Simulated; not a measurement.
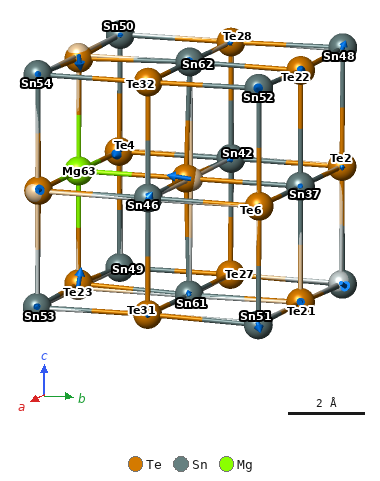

This is a relaxation of a defect cell of composition Te32Sn30Mg. The starting structure is drawn faded, the final one solid; blue arrows show the displacements, magnified 5 times.

Style: ball-and-stick. Shown: the atoms within 5.8 Å of the atom that moves most (axes of the cell of the calculation), slightly off an axis.

The atoms of the start lie slightly off their symmetric places, so part of the fall in energy undoes that.

Computed with an electronic-structure code, DFT, PBEsol, PAW, plane waves. Set-up: plane-wave cutoff 420 eV; k-point mesh 1 × 1 × 1; mesh shifted by (0.25, 0.25, 0.25); no spin polarisation; atoms relaxed in a fixed cell; force threshold 0.03 eV/Å; at most 80 steps.

Question: Describe the change and its energy.

Answer: Over 3 geometry steps the energy falls by 0.389 eV per cell of the calculation. Largest force component: 0.49 eV/Å at the start, 0.016 eV/Å at the end. The atom that moves furthest is a Te atom (0.13 Å roughly along [1 −3 1]). Largest moves by element: Te 0.13 Å, Sn 0.10 Å, Mg 0.01 Å. The cell doesn't change. Some distances before and after: Sn–Te 3.118 → 3.239 Å, Mg–Te 3.164 → 3.044 Å, Mg–Te 3.137 → 3.040 Å, Sn–Te 3.114 → 3.195 Å. Bond angles that change, for instance: Sn–Te–Mg 88.6° → 92.3°, Sn–Te–Sn 178.9° → 176.1°, Sn–Te–Sn 90.7° → 88.2°. Cost: 31 s on 1 × NVIDIA H100 80GB HBM3 with 4 threads of AMD EPYC 7R13 Processor, peak memory 1.7 GiB.
